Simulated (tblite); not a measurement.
# Geometry relaxation, with input and output: BSi₂H₄ClF

- system: BSi₂H₄ClF, multiplicity 2, SMILES F[Si](Cl)B[SiH3]
- method: GFN2-xTB geometry optimisation, gas phase (tblite 0.8.0)

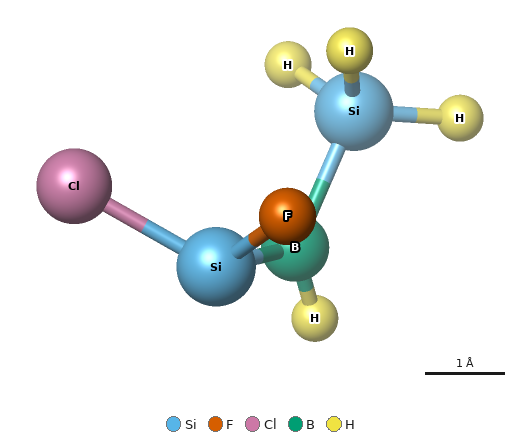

Fig. 1: The structure as given in the input (ball-and-stick view, seen at a tilt).

**Input file**
```
{"job": {"kind": "relax", "xc": "GFN2-xTB", "basis": "xTB"}, "charge": 0, "multiplicity": 2}
Si     1.891215    -0.246671    -0.413809
F      1.973695     1.407619    -0.713961
Cl     2.614894    -0.507366     1.529105
B      0.069609    -0.758368    -0.645158
Si    -1.333132     0.262749     0.228195
H     -0.202162    -1.599959    -1.387728
H     -2.510233     0.456180    -0.636222
H     -1.781691    -0.531794     1.376405
H     -0.731042     1.523378     0.656561
```

The first line tells a small driver script what to run in tblite; the rest is the geometry in Å.

Hardware: 1 CPU thread, shared host.

Launch command:
```bash
OMP_NUM_THREADS=1 python <driver script> task.json out
```

**Output**
```
step      E/eV     max force
  0    -436.07743    1.087
  1    -436.12311    0.807
  2    -436.20836    0.975
  3    -436.23883    0.717
  4    -436.36856    0.945
  5    -436.41426    0.887
  6    -436.46551    0.617
  7    -436.49322    0.382
  8    -436.50437    0.330
  9    -436.52347    0.515
 10    -436.55284    0.599
 11    -436.58055    0.491
 12    -436.59646    0.332
 13    -436.60563    0.355
 14    -436.61802    0.402
 15    -436.63948    0.542
 16    -436.66328    0.566
 17    -436.68441    0.465
 18    -436.70383    0.369
 19    -436.71714    0.445
 20    -436.73617    0.462
 21    -436.76282    0.466
 22    -436.78825    0.419
 23    -436.81154    0.469
 24    -436.83590    0.471
 25    -436.84698    0.428
 26    -436.86595    0.416
 27    -436.88860    0.478
 28    -436.92050    0.534
 29    -436.95435    0.592
 30    -436.97561    0.464
 31    -436.98769    0.343
 32    -436.99215    0.426
 33    -437.00060    0.314
 34    -437.00759    0.162
 35    -437.01286    0.135
 36    -437.01663    0.126
 37    -437.02063    0.179
 38    -437.02369    0.199
 39    -437.02812    0.123
 40    -437.03055    0.103
 41    -437.03179    0.101
 42    -437.03308    0.138
 43    -437.03469    0.132
 44    -437.03667    0.101
 45    -437.03769    0.070
 46    -437.03808    0.053
 47    -437.03827    0.039
 48    -437.03850    0.053
 49    -437.03877    0.060
 50    -437.03904    0.049
 51    -437.03923    0.040
 52    -437.03932    0.022
 53    -437.03938    0.021
 54    -437.03943    0.026
 55    -437.03952    0.030
 56    -437.03968    0.033
 57    -437.03988    0.031
 58    -437.04003    0.023
 59    -437.04010    0.018
 60    -437.04014    0.017
 61    -437.04020    0.019
 62    -437.04031    0.026
 63    -437.04046    0.024
 64    -437.04059    0.020
 65    -437.04064    0.015
 66    -437.04067    0.020
 67    -437.04071    0.026
 68    -437.04079    0.032
 69    -437.04091    0.030
 70    -437.04101    0.017
 71    -437.04104    0.008
```

**Trajectory as extended XYZ (Å, eV, eV/Å), 12 of the 25 frames kept, from step=0 to step=71**
```
9
Properties=species:S:1:pos:R:3:forces:R:3 step=0 energy=-436.07743
Si    1.8912   -0.2467   -0.4138   -0.1730   0.7740   0.7430
F     1.9737    1.4076   -0.7140    0.1230  -0.6960   0.3390
Cl    2.6149   -0.5074    1.5291    0.1330   0.1180  -0.7260
B     0.0696   -0.7584   -0.6452    0.4790  -0.2610  -0.3990
Si   -1.3331    0.2627    0.2282    0.1450   0.0180  -0.3510
H    -0.2022   -1.6000   -1.3877   -0.1700  -0.4930  -0.1640
H    -2.5102    0.4562   -0.6362   -0.0470   0.1840   0.1570
H    -1.7817   -0.5318    1.3764   -0.1510   0.0920   0.2040
H    -0.7310    1.5234    0.6566   -0.3390   0.2650   0.1970
9
Properties=species:S:1:pos:R:3:forces:R:3 step=6 energy=-436.46551
Si    1.7054   -0.1773   -0.2417    0.1100   0.4840  -0.0860
F     2.0804    1.4052   -0.5777   -0.0350  -0.5610   0.2530
Cl    2.8240   -0.4698    1.4081    0.3240  -0.0020  -0.0760
B     0.0841   -0.8632   -0.8121   -0.2670   0.3950   0.2520
Si   -1.2660    0.2360    0.1409   -0.5100   0.1920   0.0880
H    -0.2194   -1.8022   -1.4256    0.0880  -0.1560  -0.0080
H    -2.5233    0.5398   -0.5726    0.0520  -0.0170  -0.0840
H    -1.7970   -0.4313    1.3646    0.1390  -0.0370  -0.1180
H    -0.8969    1.5685    0.7093    0.0990  -0.2990  -0.2220
9
Properties=species:S:1:pos:R:3:forces:R:3 step=12 energy=-436.59646
Si    1.6502   -0.1655   -0.1711    0.2220  -0.0210   0.1280
F     2.1319    1.3583   -0.4707   -0.0980   0.2810  -0.1040
Cl    3.0070   -0.4732    1.2983    0.1860  -0.2750  -0.0110
B     0.0152   -0.7943   -0.7862    0.1170  -0.1340  -0.0020
Si   -1.3914    0.2446    0.1087    0.0390  -0.0170   0.0230
H    -0.1610   -1.8078   -1.3529   -0.0610   0.0410   0.1000
H    -2.6068    0.5765   -0.6392   -0.1540  -0.0030   0.0430
H    -1.7796   -0.4541    1.3629   -0.1600   0.0400  -0.1260
H    -0.8744    1.5212    0.6435   -0.0910   0.0870  -0.0500
9
Properties=species:S:1:pos:R:3:forces:R:3 step=21 energy=-436.76282
Si    1.7242   -0.1467   -0.0627    0.3630  -0.2300   0.1790
F     2.0772    1.4126   -0.3182    0.0980   0.2740   0.1340
Cl    3.3654   -0.6997    1.0289   -0.2170   0.0600  -0.3060
B     0.0649   -0.7465   -0.6446   -0.0750  -0.2870  -0.2250
Si   -1.4628    0.2749    0.0189    0.0440   0.0020   0.3330
H    -0.0928   -1.7987   -1.1450    0.0080  -0.0530   0.0870
H    -2.7291    0.5663   -0.6382   -0.1510  -0.0060  -0.3700
H    -1.9473   -0.4301    1.2302   -0.0220  -0.0050   0.0870
H    -1.0087    1.5737    0.5241   -0.0490   0.2450   0.0810
9
Properties=species:S:1:pos:R:3:forces:R:3 step=27 energy=-436.88860
Si    1.7921   -0.1771    0.0288   -0.3110   0.2520  -0.2610
F     2.0936    1.4225    0.0451   -0.0110   0.1290   0.1250
Cl    3.6214   -0.8378    0.4930    0.2610  -0.1930   0.0430
B     0.0880   -0.7313   -0.5093   -0.0740  -0.0900   0.1420
Si   -1.5214    0.3393    0.0136    0.0810  -0.2460  -0.1550
H     0.0179   -1.8576   -0.8842   -0.2600   0.2430   0.0470
H    -2.7516    0.5129   -0.7980    0.2700  -0.0610  -0.1760
H    -2.1195   -0.3862    1.1558    0.0330   0.0860   0.2000
H    -1.2294    1.7210    0.4485    0.0110  -0.1210   0.0350
9
Properties=species:S:1:pos:R:3:forces:R:3 step=33 energy=-437.00060
Si    1.8084   -0.1155   -0.0718    0.2200  -0.0960   0.2020
F     2.0970    1.4367    0.3059    0.0560   0.0630   0.0000
Cl    3.6632   -0.9097    0.1969   -0.1870   0.1160  -0.1120
B     0.0806   -0.7352   -0.3825    0.0330   0.0830  -0.0820
Si   -1.5240    0.3292    0.0476   -0.0130   0.0210   0.0490
H    -0.0356   -1.8424   -0.7599   -0.1150  -0.0330  -0.0130
H    -2.5682    0.4144   -0.9960    0.0330  -0.0680   0.0370
H    -2.1834   -0.3192    1.2086   -0.0830   0.1180  -0.0530
H    -1.3470    1.7475    0.4446    0.0560  -0.2020  -0.0270
9
Properties=species:S:1:pos:R:3:forces:R:3 step=39 energy=-437.02812
Si    1.8244   -0.1161   -0.0063   -0.0170   0.0730   0.0030
F     2.1335    1.4192    0.4444    0.0360  -0.1130  -0.0240
Cl    3.6869   -0.9022   -0.0284   -0.0400   0.0700  -0.0040
B     0.0904   -0.7145   -0.3461    0.0310  -0.0020   0.1190
Si   -1.5378    0.3230    0.0446    0.0620  -0.0440   0.0680
H    -0.0501   -1.8322   -0.6860   -0.0010  -0.0210  -0.0690
H    -2.5158    0.3541   -1.0560   -0.0710  -0.0120  -0.0110
H    -2.2627   -0.2580    1.1975   -0.0590  -0.0010  -0.0540
H    -1.3777    1.7324    0.4298    0.0600   0.0500  -0.0280
9
Properties=species:S:1:pos:R:3:forces:R:3 step=45 energy=-437.03769
Si    1.8266   -0.1116    0.0177    0.0090  -0.0010  -0.0230
F     2.1759    1.3936    0.5217   -0.0090   0.0020   0.0130
Cl    3.6903   -0.8696   -0.1552    0.0080   0.0060   0.0050
B     0.0910   -0.7243   -0.2774    0.0000  -0.0340  -0.0280
Si   -1.5412    0.3194    0.0574   -0.0520  -0.0100  -0.0380
H    -0.0493   -1.8257   -0.6737    0.0280   0.0030   0.0080
H    -2.4986    0.3136   -1.0713    0.0430   0.0350   0.0310
H    -2.3398   -0.2287    1.1702   -0.0410  -0.0080   0.0560
H    -1.3637    1.7390    0.4039    0.0150   0.0060  -0.0250
9
Properties=species:S:1:pos:R:3:forces:R:3 step=51 energy=-437.03923
Si    1.8251   -0.1099    0.0118   -0.0120   0.0010  -0.0060
F     2.1765    1.3881    0.5357   -0.0210   0.0090   0.0070
Cl    3.6915   -0.8598   -0.1666    0.0070  -0.0040  -0.0030
B     0.0892   -0.7289   -0.2771    0.0060  -0.0160   0.0060
Si   -1.5477    0.3118    0.0637    0.0020   0.0060   0.0180
H    -0.0396   -1.8309   -0.6743    0.0040  -0.0030  -0.0010
H    -2.4917    0.3233   -1.0719   -0.0090   0.0020   0.0000
H    -2.3578   -0.2239    1.1810    0.0170   0.0260  -0.0250
H    -1.3545    1.7359    0.3911    0.0070  -0.0220   0.0050
9
Properties=species:S:1:pos:R:3:forces:R:3 step=60 energy=-437.04014
Si    1.8179   -0.1102    0.0097   -0.0110  -0.0020   0.0020
F     2.1511    1.3895    0.5404   -0.0130   0.0010   0.0030
Cl    3.6901   -0.8457   -0.1648    0.0120   0.0030  -0.0030
B     0.0876   -0.7438   -0.2811    0.0010  -0.0030  -0.0040
Si   -1.5438    0.3066    0.0613    0.0010   0.0070   0.0110
H    -0.0306   -1.8449   -0.6838   -0.0170   0.0010   0.0040
H    -2.4963    0.3334   -1.0681    0.0120   0.0010   0.0080
H    -2.3593   -0.2038    1.1842    0.0080  -0.0120  -0.0100
H    -1.3256    1.7246    0.3956    0.0070   0.0050  -0.0120
9
Properties=species:S:1:pos:R:3:forces:R:3 step=66 energy=-437.04067
Si    1.8106   -0.1135    0.0075    0.0170  -0.0100   0.0000
F     2.1215    1.3903    0.5411   -0.0020  -0.0110  -0.0010
Cl    3.6914   -0.8312   -0.1591   -0.0010   0.0160   0.0010
B     0.0843   -0.7544   -0.2870    0.0020  -0.0020   0.0060
Si   -1.5365    0.3077    0.0640    0.0030  -0.0040  -0.0040
H    -0.0390   -1.8546   -0.6891   -0.0080   0.0000   0.0010
H    -2.4905    0.3407   -1.0627   -0.0050   0.0090  -0.0040
H    -2.3525   -0.2029    1.1858    0.0040   0.0040   0.0030
H    -1.2983    1.7238    0.3929   -0.0110  -0.0020  -0.0010
9
Properties=species:S:1:pos:R:3:forces:R:3 step=71 energy=-437.04104
Si    1.8108   -0.1239    0.0092    0.0040  -0.0010  -0.0020
F     2.1044    1.3777    0.5583    0.0020   0.0000   0.0020
Cl    3.7011   -0.8086   -0.1788    0.0010   0.0020   0.0020
B     0.0834   -0.7636   -0.2819   -0.0010  -0.0020  -0.0080
Si   -1.5325    0.3089    0.0621   -0.0050  -0.0030   0.0040
H    -0.0467   -1.8633   -0.6835   -0.0030   0.0020   0.0030
H    -2.4851    0.3492   -1.0660   -0.0010  -0.0050   0.0010
H    -2.3500   -0.1958    1.1858   -0.0010   0.0030  -0.0050
H    -1.2941    1.7252    0.3882    0.0030   0.0040   0.0030
```

**Results in brief**

```json
{"quantity": "outcome", "value": "converged"}
{"quantity": "total energy", "value": "−437.0410 eV"}
{"quantity": "wall time", "value": "1.2 s"}
{"quantity": "peak memory", "value": "0.18 GiB"}
```

Hardware used: one thread of Arm Neoverse V2. The machine was shared with other jobs.
